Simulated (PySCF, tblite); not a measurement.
# C₈H₇ClO₂: Lewis adducts, NMR shifts, part 2 of 4

tblite 0.8.0 and PySCF 2.14.0. Atoms count from 0. Earlier steps stand in the parts before.

## Step 7: Harmonic vibrations with GFN2-xTB

Job settings and geometry (Å):

```
{"job": {"kind": "ir", "xc": "GFN2-xTB", "basis": "xTB"}, "charge": -1, "multiplicity": 1}
C      2.822462     0.260191     0.335047
O      2.114882    -0.857657    -0.061337
C      1.220627    -0.552419    -1.330440
O      1.657970     0.372378    -2.070550
C     -0.124346    -0.302234    -0.619246
C     -0.539754     1.007693    -0.421189
C     -1.705822     1.296409     0.264248
C     -2.464807     0.246713     0.747171
Cl    -3.946171     0.587386     1.606003
C     -2.082639    -1.069360     0.561386
C     -0.908100    -1.334023    -0.121507
H      2.861582     0.959311    -0.517323
H      3.845328    -0.025001     0.613097
H      2.347784     0.764555     1.195769
H      0.078539     1.792479    -0.832621
H     -2.025204     2.317150     0.423390
H     -2.696864    -1.871860     0.946693
H     -0.589954    -2.357260    -0.263601
H      1.194530    -1.598386    -1.753992
```

The log of the run:

```text
mode    cm-1     km/mol
  1      35.8      0.86
  2      43.1      0.48
  3      78.6     11.59
  4     145.7      3.86
  5     173.7     15.55
  6     217.9      4.68
  7     269.3      8.65
  8     300.9      1.59
  9     324.4      5.24
 10     356.9      0.77
 11     369.2      6.52
 12     445.4     51.58
 13     491.4     51.51
 14     528.0    130.30
 15     596.8      1.28
 16     639.1     61.01
 17     661.7      5.19
 18     719.2     26.63
 19     789.1     55.75
 20     820.2     86.45
 21     860.2      0.30
 22     902.6      0.12
 23     921.4      0.36
 24     987.1      8.38
 25    1062.3     97.86
 26    1093.7      6.79
 27    1114.1      4.20
 28    1136.6     19.24
 29    1150.2     18.42
 30    1156.1      1.16
 31    1182.5      3.56
 32    1220.3     24.25
 33    1252.7      6.43
 34    1318.1     10.53
 35    1342.0      7.94
 36    1367.6     75.55
 37    1401.9     12.08
 38    1436.2    288.61
 39    1451.1    105.08
 40    1480.9      3.96
 41    1499.2     16.48
 42    1567.1      1.91
 43    1587.7      8.63
 44    2461.4    356.42
 45    2783.3    143.19
 46    2821.9     27.05
 47    2881.5    188.45
 48    3056.2     29.10
 49    3061.3     53.64
 50    3072.1     48.09
 51    3082.9     11.45
ZPE 357.194  H(298)-E 388.355  G(298)-E 261.304 kJ/mol  S 426.13 J/(mol K)
```

The strongest bands and the atoms that carry them (share of the mass-weighted mode):

```csv
cm⁻¹,km/mol,atoms
528,130.3,"C2 25 %, O1 19 %, O3 13 %"
820,86.5,"C2 29 %, C4 11 %, H16 11 %"
1062,97.9,"C0 45 %, O1 30 %, H18 16 %"
1436,288.6,"C2 39 %, O3 19 %"
1451,105.1,"C9 14 %, C6 13 %, C4 10 %"
2461,356.4,H18 95 %
2783,143.2,H13 87 %
2882,188.4,H12 89 %
```

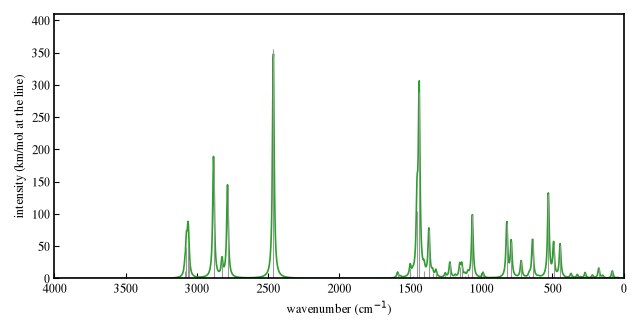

The infrared spectrum from these modes, unscaled. Lines are broadened to a width of 14 cm⁻¹ (Lorentzian).

## Step 8: Relaxing the molecule at PBE0-D3(BJ)/ma-def2-SVP

This step treats C8H8ClO2−, `CO[C@H]([O-])c1ccc(Cl)cc1`.

Settings changed since step 7:

```diff
@@ -1,2 +1,2 @@
-{"job": {"kind": "ir", "xc": "GFN2-xTB", "basis": "xTB"}, "charge": -1, "multiplicity": 1}
+{"job": {"xc": "PBE0", "basis": "ma-def2-SVP", "d3": "d3bj", "grid": 1, "kind": "geom"}, "charge": -1, "multiplicity": 1}
 C      2.822462     0.260191     0.335047
```

The log of the run:

```text
step   0  E = -919.21216764  max force = 0.014047
step   1  E = -919.21534585  max force = 0.003986
step   2  E = -919.21581363  max force = 0.001109
step   3  E = -919.21614631  max force = 0.001273
step   4  E = -919.21632304  max force = 0.001845
step   5  E = -919.21642200  max force = 0.000781
step   6  E = -919.21647451  max force = 0.000358
step   7  E = -919.21648770  max force = 0.000453
step   8  E = -919.21649586  max force = 0.000320
optimisation converged
```

Run time: 5.8 min. Hardware: 1 thread of Arm Neoverse V1, shared host; peak memory 1.2 GiB.

The steps of the relaxation:

```csv
step,energy from step 0 (eV),largest force component (eV/Å)
0,0.0000,0.7223
1,-0.0865,0.2050
2,-0.0992,0.0570
3,-0.1083,0.0655
4,-0.1131,0.0949
5,-0.1158,0.0402
6,-0.1172,0.0184
7,-0.1176,0.0233
8,-0.1178,0.0165
```

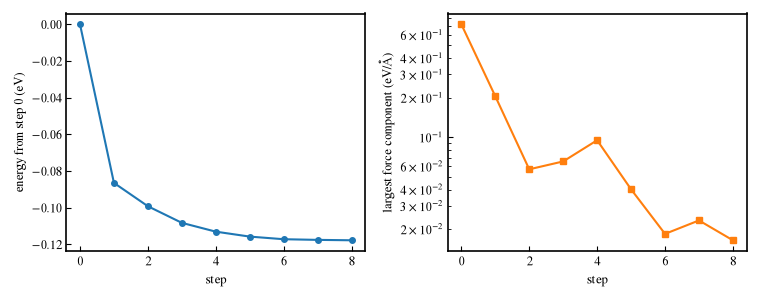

Energy and largest force along the relaxation.

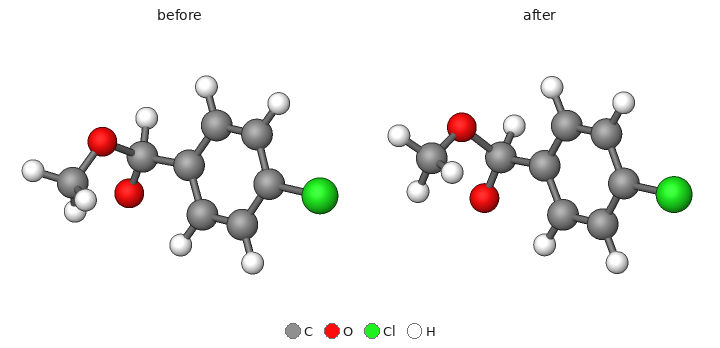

The geometry before (left) and after (right).

Distances of close pairs at the start and the end, largest changes first:

```
   bond  before (Å)  after (Å)  change (Å)
  O1–C2       1.582      1.515      -0.068
  C2–O3       1.263      1.284      +0.022
 C5–H14       1.080      1.095      +0.015
  C5–C6       1.383      1.397      +0.013
C10–H17       1.081      1.094      +0.013
 C7–Cl8       1.746      1.759      +0.013
 C6–H15       1.081      1.093      +0.012
 C9–H16       1.082      1.093      +0.011
```

The end geometry stands in the next job.

```csv
at the end point,value
point group (found at 0.08 Å tolerance),C1
"rotational constants (GHz, main isotopes)","2.577, 0.453, 0.425"
```

## Step 9: Single point (C8H8ClO2−): wB97X-D3(BJ)/ma-def2-SVP

Geometry: PBE0-D3(BJ)/ma-def2-SVP.

Job settings and geometry (Å):

```
{"job": {"kind": "sp", "xc": "wB97X", "basis": "ma-def2-SVP", "d3": "d3bj", "grid": 2}, "charge": -1, "multiplicity": 1}
C      2.767953    -0.233939     0.352491
O      2.109178    -1.110011    -0.497258
C      1.189028    -0.390585    -1.461509
O      1.683481     0.654848    -2.020225
C     -0.097324    -0.136679    -0.632349
C     -0.625043     1.152620    -0.575816
C     -1.787204     1.430644     0.146897
C     -2.425207     0.388538     0.813553
Cl    -3.896864     0.714786     1.719754
C     -1.924216    -0.911748     0.777750
C     -0.760190    -1.160360     0.050767
H      3.193694     0.619640    -0.208433
H      3.584332    -0.783864     0.853492
H      2.103131     0.182714     1.143665
H     -0.074336     1.919910    -1.130807
H     -2.202402     2.440587     0.190545
H     -2.441051    -1.711134     1.314164
H     -0.337607    -2.169325     0.019590
H      0.951767    -1.268150    -2.134638
```

The log of the run:

```text
coarse grid: 17448 points
cycle   1  E = -919.6913048411  dE =  2.143e+00  |g| = 1.044e+00  |ddm| = 1.111e+01
cycle   2  E = -919.5881595263  dE =  1.031e-01  |g| = 1.336e+00  |ddm| = 3.551e+01
cycle   3  E = -919.9351941212  dE = -3.470e-01  |g| = 1.249e-01  |ddm| = 2.972e+01
cycle   4  E = -919.9374280951  dE = -2.234e-03  |g| = 8.396e-02  |ddm| = 9.729e-01
cycle   5  E = -919.9388550686  dE = -1.427e-03  |g| = 1.454e-02  |ddm| = 7.101e-01
cycle   6  E = -919.9389150450  dE = -5.998e-05  |g| = 4.395e-03  |ddm| = 2.890e-01
cycle   7  E = -919.9389231098  dE = -8.065e-06  |g| = 1.173e-03  |ddm| = 1.017e-01
final grid: 166808 points
cycle   8  E = -920.0593778412  dE = -2.853e-05  |g| = 7.388e-03  |ddm| = 1.911e-01
cycle   9  E = -920.0593764569  dE =  1.384e-06  |g| = 8.229e-03  |ddm| = 6.667e-02
cycle  10  E = -920.0593884238  dE = -1.197e-05  |g| = 3.717e-04  |ddm| = 4.039e-02
cycle  11  E = -920.0593884789  dE = -5.503e-08  |g| = 1.695e-04  |ddm| = 6.788e-03
cycle  12  E = -920.0593884937  dE = -1.486e-08  |g| = 6.736e-05  |ddm| = 4.381e-03
cycle  13  E = -920.0593884960  dE = -2.327e-09  |g| = 2.704e-05  |ddm| = 1.655e-03
converged SCF energy = -920.0593884960
```

Wall time 45 s (1 thread of Arm Neoverse V1, shared host); peak memory 1.1 GiB.

## Step 10: Single point (C8H8ClO2−): wB97X-D3(BJ)/ma-def2-SVP in dichloromethane

Geometry: PBE0-D3(BJ)/ma-def2-SVP.

Settings changed since step 9:

```diff
@@ -1,2 +1,2 @@
-{"job": {"kind": "sp", "xc": "wB97X", "basis": "ma-def2-SVP", "d3": "d3bj", "grid": 2}, "charge": -1, "multiplicity": 1}
+{"job": {"kind": "sp", "xc": "wB97X", "basis": "ma-def2-SVP", "d3": "d3bj", "grid": 2, "solvent": "dichloromethane"}, "charge": -1, "multiplicity": 1}
 C      2.767953    -0.233939     0.352491
```

The log of the run:

```text
final grid: 166808 points
cycle   1  E = -920.1401950359  dE = -3.600e-03  |g| = 4.018e-02  |ddm| = 4.761e+00
cycle   2  E = -920.1405246437  dE = -3.296e-04  |g| = 3.500e-02  |ddm| = 7.663e-01
cycle   3  E = -920.1407984821  dE = -2.738e-04  |g| = 6.776e-03  |ddm| = 1.903e-01
cycle   4  E = -920.1408240422  dE = -2.556e-05  |g| = 3.829e-03  |ddm| = 1.268e-01
cycle   5  E = -920.1408288879  dE = -4.846e-06  |g| = 8.237e-04  |ddm| = 3.912e-02
cycle   6  E = -920.1408292010  dE = -3.131e-07  |g| = 3.886e-04  |ddm| = 1.455e-02
cycle   7  E = -920.1408292675  dE = -6.651e-08  |g| = 1.036e-04  |ddm| = 8.507e-03
cycle   8  E = -920.1408292760  dE = -8.481e-09  |g| = 4.630e-05  |ddm| = 3.220e-03
converged SCF energy = -920.1408292760
```

It took 32 s on 1 thread of Arm Neoverse V1, shared host; peak memory 1.5 GiB.

## Step 11: Single point (C₈H₇ClO₂): wB97X-D3(BJ)/ma-def2-SVP in dichloromethane

Geometry: PBE0-D3(BJ)/ma-def2-SVP.

Job settings and geometry (Å):

```
{"job": {"kind": "sp", "xc": "wB97X", "basis": "ma-def2-SVP", "d3": "d3bj", "grid": 2, "solvent": "dichloromethane"}, "charge": 0, "multiplicity": 1}
C      3.431597    -0.499281    -0.078981
O      2.036487    -0.570675     0.164564
C      1.281204     0.340223    -0.458228
O      1.735807     1.180583    -1.196414
C     -0.163681     0.200226    -0.140386
C     -1.054812     1.106015    -0.725013
C     -2.417478     1.022793    -0.466266
C     -2.884231     0.022188     0.386325
Cl    -4.583721    -0.091792     0.713640
C     -2.011477    -0.889409     0.979710
C     -0.649558    -0.795820     0.713330
H      3.835606     0.466080     0.259231
H      3.646037    -0.612372    -1.151540
H      3.883152    -1.320297     0.488976
H     -0.657225     1.877491    -1.387389
H     -3.118605     1.725372    -0.918744
H     -2.400313    -1.663397     1.642707
H      0.047070    -1.500620     1.168612
```

The log of the run:

```text
final grid: 161432 points
cycle   1  E = -919.4573080086  dE = -6.396e-04  |g| = 2.204e-02  |ddm| = 1.028e+00
cycle   2  E = -919.4573269251  dE = -1.892e-05  |g| = 2.401e-02  |ddm| = 2.319e-01
cycle   3  E = -919.4574332130  dE = -1.063e-04  |g| = 3.618e-03  |ddm| = 5.212e-02
cycle   4  E = -919.4574383484  dE = -5.135e-06  |g| = 1.532e-03  |ddm| = 4.315e-02
cycle   5  E = -919.4574391707  dE = -8.223e-07  |g| = 3.808e-04  |ddm| = 9.961e-03
cycle   6  E = -919.4574392293  dE = -5.863e-08  |g| = 1.325e-04  |ddm| = 2.538e-03
cycle   7  E = -919.4574392376  dE = -8.225e-09  |g| = 6.038e-05  |ddm| = 1.735e-03
converged SCF energy = -919.4574392376
```

Wall time 26 s (1 thread of Arm Neoverse V1, shared host); peak memory 1.4 GiB.

## Step 12: Geometry optimisation with GFN2-xTB

This step treats C₈H₈ClO₃−, `CO[C@]([O-])(O)c1ccc(Cl)cc1`.

Job settings and geometry (Å):

```
{"job": {"kind": "relax", "xc": "GFN2-xTB", "basis": "xTB"}, "charge": -1, "multiplicity": 1}
C      3.447800    -0.505400    -0.084300
O      2.025800    -0.562000     0.141500
C      1.298700     0.332600    -0.455000
O      1.733300     1.195200    -1.217000
C     -0.166900     0.196400    -0.129000
C     -1.065800     1.104300    -0.733800
C     -2.417100     1.028600    -0.477300
C     -2.872800     0.031200     0.391300
Cl    -4.574700    -0.098600     0.712400
C     -2.020800    -0.892100     0.985000
C     -0.656500    -0.799800     0.706500
H      3.827200     0.459400     0.259100
H      3.634900    -0.610000    -1.134900
H      3.890600    -1.322200     0.480100
H     -0.664700     1.894400    -1.386900
H     -3.125000     1.727300    -0.897700
H     -2.399100    -1.657200     1.645700
H      0.043500    -1.512000     1.165100
O      1.399600     1.120100     0.781600
H      1.490700     1.628900     1.596300
```

The log of the run:

```text
step      E/eV     max force
  0   -1034.96738    8.883
  1   -1036.28286    7.415
  2   -1036.85328    2.730
  3   -1037.09020    2.117
  4   -1037.35692    1.783
  5   -1037.50240    1.565
  6   -1037.66381    1.888
  7   -1037.82347    1.503
  8   -1037.96227    1.240
  9   -1038.01778    1.046
 10   -1038.09557    1.046
 11   -1038.18277    0.961
 12   -1038.20735    2.089
 13   -1038.29467    1.157
 14   -1038.33408    1.070
 15   -1038.38315    0.465
 16   -1038.40063    0.499
 17   -1038.42260    0.661
 18   -1038.43190    0.510
 19   -1038.44163    0.305
 20   -1038.44947    0.282
 21   -1038.45548    0.322
 22   -1038.46071    0.273
 23   -1038.46673    0.230
 24   -1038.47270    0.201
 25   -1038.47710    0.158
 26   -1038.48028    0.146
 27   -1038.48304    0.126
 28   -1038.48552    0.129
 29   -1038.48756    0.095
 30   -1038.48943    0.109
 31   -1038.49152    0.116
 32   -1038.49373    0.116
 33   -1038.49544    0.102
 34   -1038.49666    0.080
 35   -1038.49806    0.090
 36   -1038.50040    0.159
 37   -1038.50412    0.203
 38   -1038.50880    0.203
 39   -1038.51313    0.164
 40   -1038.51637    0.123
 41   -1038.51916    0.117
 42   -1038.52217    0.123
 43   -1038.52512    0.156
 44   -1038.52801    0.181
 45   -1038.53111    0.178
 46   -1038.53425    0.159
 47   -1038.53705    0.114
 48   -1038.53902    0.096
 49   -1038.54078    0.112
 50   -1038.54306    0.121
 51   -1038.54708    0.142
 52   -1038.55204    0.180
 53   -1038.55643    0.164
 54   -1038.55916    0.275
 55   -1038.56259    0.207
 56   -1038.56559    0.140
 57   -1038.57349    0.421
 58   -1038.57924    0.278
 59   -1038.58840    0.425
 60   -1038.59827    0.224
 61   -1038.60600    0.717
 62   -1038.61984    0.270
 63   -1038.63039    0.421
 64   -1038.64298    0.260
 65   -1038.64923    0.397
 66   -1038.65672    0.275
 67   -1038.66126    0.558
 68   -1038.66598    0.252
 69   -1038.66909    0.152
 70   -1038.67496    0.143
 71   -1038.67735    0.174
 72   -1038.68004    0.103
 73   -1038.68237    0.107
 74   -1038.68415    0.087
 75   -1038.68519    0.153
 76   -1038.68626    0.088
 77   -1038.68739    0.125
 78   -1038.68881    0.102
 79   -1038.69004    0.083
 80   -1038.69084    0.051
 81   -1038.69139    0.052
 82   -1038.69190    0.051
 83   -1038.69254    0.054
 84   -1038.69325    0.065
 85   -1038.69392    0.085
 86   -1038.69460    0.062
 87   -1038.69538    0.059
 88   -1038.69607    0.066
 89   -1038.69669    0.069
 90   -1038.69737    0.051
 91   -1038.69784    0.074
 92   -1038.69830    0.056
 93   -1038.69875    0.161
 94   -1038.69932    0.070
 95   -1038.69995    0.052
 96   -1038.70065    0.054
 97   -1038.70120    0.053
 98   -1038.70223    0.063
 99   -1038.70301    0.065
100   -1038.70357    0.063
101   -1038.70422    0.094
102   -1038.70506    0.079
103   -1038.70716    0.099
104   -1038.70852    0.099
105   -1038.70977    0.079
106   -1038.71071    0.053
107   -1038.71159    0.060
108   -1038.71230    0.059
109   -1038.71282    0.053
110   -1038.71312    0.033
111   -1038.71330    0.028
112   -1038.71344    0.050
113   -1038.71362    0.048
114   -1038.71386    0.047
115   -1038.71406    0.034
116   -1038.71425    0.032
117   -1038.71449    0.045
118   -1038.71480    0.058
119   -1038.71516    0.058
120   -1038.71544    0.041
121   -1038.71581    0.051
122   -1038.71621    0.054
123   -1038.71706    0.087
124   -1038.71754    0.069
125   -1038.71801    0.041
126   -1038.71826    0.038
127   -1038.71846    0.042
128   -1038.71862    0.038
129   -1038.71880    0.031
130   -1038.71898    0.025
131   -1038.71912    0.021
132   -1038.71921    0.020
133   -1038.71934    0.022
134   -1038.71945    0.027
135   -1038.71957    0.029
136   -1038.71968    0.029
137   -1038.71978    0.023
138   -1038.71989    0.020
139   -1038.72001    0.023
140   -1038.72013    0.022
141   -1038.72027    0.028
142   -1038.72042    0.028
143   -1038.72056    0.025
144   -1038.72069    0.027
145   -1038.72083    0.029
146   -1038.72100    0.037
147   -1038.72124    0.041
148   -1038.72161    0.055
149   -1038.72212    0.057
150   -1038.72266    0.062
151   -1038.72322    0.060
152   -1038.72394    0.067
153   -1038.72469    0.064
154   -1038.72527    0.056
155   -1038.72572    0.040
156   -1038.72605    0.038
157   -1038.72637    0.061
158   -1038.72667    0.060
159   -1038.72705    0.051
160   -1038.72750    0.052
161   -1038.72804    0.049
162   -1038.72799    0.127
163   -1038.72886    0.088
164   -1038.72921    0.070
165   -1038.73012    0.127
166   -1038.73084    0.065
167   -1038.73149    0.053
168   -1038.73208    0.068
169   -1038.73234    0.067
170   -1038.73261    0.077
171   -1038.73282    0.062
172   -1038.73326    0.056
173   -1038.73388    0.051
174   -1038.73478    0.087
175   -1038.73606    0.087
176   -1038.73624    0.186
177   -1038.73760    0.082
178   -1038.73821    0.074
179   -1038.73924    0.076
180   -1038.74008    0.068
181   -1038.74091    0.045
182   -1038.74128    0.037
183   -1038.74158    0.036
184   -1038.74185    0.071
185   -1038.74222    0.045
186   -1038.74251    0.035
187   -1038.74282    0.050
188   -1038.74299    0.044
189   -1038.74321    0.031
190   -1038.74341    0.033
191   -1038.74352    0.038
192   -1038.74366    0.026
193   -1038.74377    0.020
194   -1038.74387    0.025
195   -1038.74395    0.030
196   -1038.74402    0.017
197   -1038.74406    0.029
198   -1038.74410    0.018
199   -1038.74415    0.016
200   -1038.74421    0.019
201   -1038.74428    0.019
202   -1038.74435    0.020
203   -1038.74441    0.017
204   -1038.74445    0.023
205   -1038.74449    0.023
206   -1038.74453    0.018
207   -1038.74459    0.019
208   -1038.74462    0.016
209   -1038.74468    0.015
210   -1038.74474    0.014
211   -1038.74479    0.015
212   -1038.74482    0.023
213   -1038.74485    0.021
214   -1038.74488    0.016
215   -1038.74491    0.013
216   -1038.74495    0.012
217   -1038.74498    0.013
218   -1038.74500    0.012
219   -1038.74500    0.021
220   -1038.74503    0.016
221   -1038.74504    0.008
```

The steps of the relaxation: (not every step is listed)

| step | energy from step 0 (eV) | largest force (eV/Å) |
| --- | --- | --- |
| 0 | 0.0000 | 8.8827 |
| 1 | -1.3155 | 7.4145 |
| 2 | -1.8859 | 2.7302 |
| 3 | -2.1228 | 2.1172 |
| 4 | -2.3895 | 1.7830 |
| 5 | -2.5350 | 1.5647 |
| 6 | -2.6964 | 1.8884 |
| 7 | -2.8561 | 1.5032 |
| 8 | -2.9949 | 1.2399 |
| 28 | -3.5181 | 0.1286 |
| 48 | -3.5716 | 0.0964 |
| 68 | -3.6986 | 0.2520 |
| 88 | -3.7287 | 0.0661 |
| 108 | -3.7449 | 0.0592 |
| 128 | -3.7512 | 0.0379 |
| 148 | -3.7542 | 0.0551 |
| 168 | -3.7647 | 0.0682 |
| 188 | -3.7756 | 0.0436 |
| 208 | -3.7772 | 0.0159 |
| 216 | -3.7776 | 0.0124 |
| 217 | -3.7776 | 0.0130 |
| 218 | -3.7776 | 0.0121 |
| 219 | -3.7776 | 0.0206 |
| 220 | -3.7776 | 0.0164 |
| 221 | -3.7777 | 0.0081 |

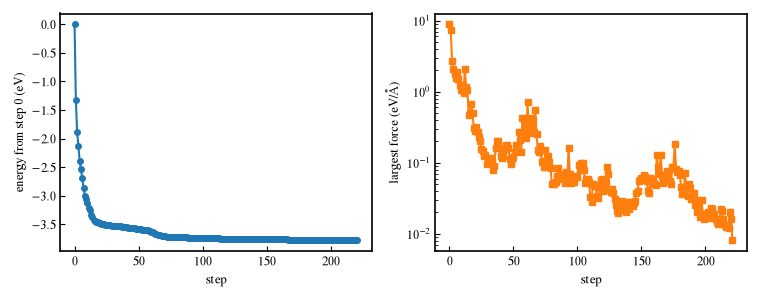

Energy and largest force along the relaxation.

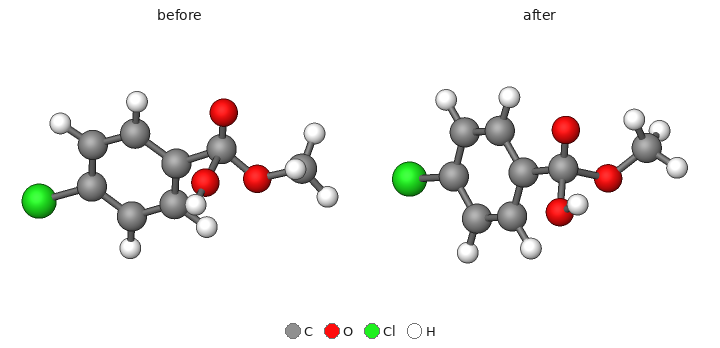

The geometry before (left) and after (right).

Close pairs (by a distance rule), those that changed most:

```
   bond  before (Å)  after (Å)  change (Å)
  O1–C2       1.298      1.553      +0.255
  C0–O1       1.441      1.384      -0.057
 C0–H12       1.072      1.103      +0.030
  C4–C5       1.414      1.386      -0.028
  C2–O3       1.230      1.258      +0.027
  C2–C4       1.508      1.534      +0.026
 C2–O18       1.470      1.446      -0.024
C10–H17       1.099      1.078      -0.021
```

The next job starts from the end point, and lists it.

## Step 13: Harmonic vibrations with GFN2-xTB

Job settings and geometry (Å):

```
{"job": {"kind": "ir", "xc": "GFN2-xTB", "basis": "xTB"}, "charge": -1, "multiplicity": 1}
C      3.042264    -0.595919    -0.641577
O      1.956628    -0.563413     0.215608
C      1.334353     0.851157     0.371940
O      1.761923     1.694305    -0.457277
C     -0.149325     0.467061     0.312270
C     -0.880647     0.812312    -0.813001
C     -2.211843     0.453989    -0.933578
C     -2.800479    -0.254135     0.097046
Cl    -4.480107    -0.709354    -0.034126
C     -2.093650    -0.609904     1.231330
C     -0.761697    -0.246686     1.331043
H      3.979076    -0.791175    -0.095036
H      3.113152     0.384037    -1.141994
H      2.903904    -1.380193    -1.398643
H     -0.376907     1.374598    -1.585543
H     -2.786299     0.719767    -1.810050
H     -2.581387    -1.164678     2.021115
H     -0.181593    -0.511629     2.199679
O      1.605573     1.170092     1.755779
H      2.435651     1.658759     1.723743
```

The log of the run:

```text
mode    cm-1     km/mol
  1       1.8      1.10
  2      36.5      0.31
  3      68.1      1.79
  4     130.6      0.75
  5     168.3      2.93
  6     200.7      1.71
  7     253.0      7.55
  8     265.1     50.11
  9     272.6      2.84
 10     344.7     23.45
 11     363.0      0.49
 12     364.4      9.11
 13     367.8     12.67
 14     457.3     40.68
 15     473.1     21.12
 16     493.8     18.99
 17     544.9     63.92
 18     596.5      1.18
 19     630.2    182.42
 20     669.4      6.18
 21     711.5    141.02
 22     784.6    121.09
 23     814.3     19.01
 24     860.2      0.37
 25     903.5    384.97
 26     905.3     10.43
 27     924.3      1.51
 28     994.0     20.09
 29    1092.4      5.82
 30    1095.1     89.39
 31    1110.0      0.31
 32    1135.9     30.37
 33    1144.5     31.92
 34    1150.9      2.47
 35    1168.5     10.68
 36    1197.6     13.21
 37    1249.5      3.56
 38    1329.0      0.18
 39    1373.5     28.57
 40    1398.9      1.13
 41    1449.9     63.85
 42    1473.2    141.64
 43    1479.1    282.92
 44    1500.9     24.28
 45    1571.6      7.12
 46    1592.0      9.30
 47    2810.4    163.80
 48    2830.3     43.12
 49    2869.3    161.32
 50    3060.7     37.64
 51    3064.6     42.33
 52    3087.0     11.86
 53    3116.6     15.68
 54    3555.4      4.67
ZPE 367.890  H(298)-E 402.421  G(298)-E 265.466 kJ/mol  S 459.35 J/(mol K)
```

Which atoms move in the most intense modes:

```
cm⁻¹  km/mol                                 atoms
 630   182.4                      C2 23 %, O3 17 %
 712   141.0             C2 25 %, C4 12 %, C7 11 %
 785   121.1                      C2 24 %, O3 12 %
 904   385.0                     C2 55 %, O18 17 %
1473   141.6           H12 38 %, H11 18 %, C2 18 %
1479   282.9  C2 36 %, H12 21 %, O3 17 %, H13 12 %
2810   163.8                    H11 77 %, H13 11 %
2869   161.3                    H13 79 %, H11 15 %
```

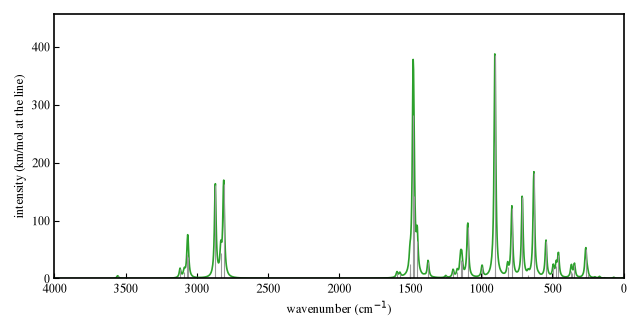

The infrared spectrum from these modes, unscaled. Lines are broadened to a width of 14 cm⁻¹ (Lorentzian).

[end of part 2 of 4]
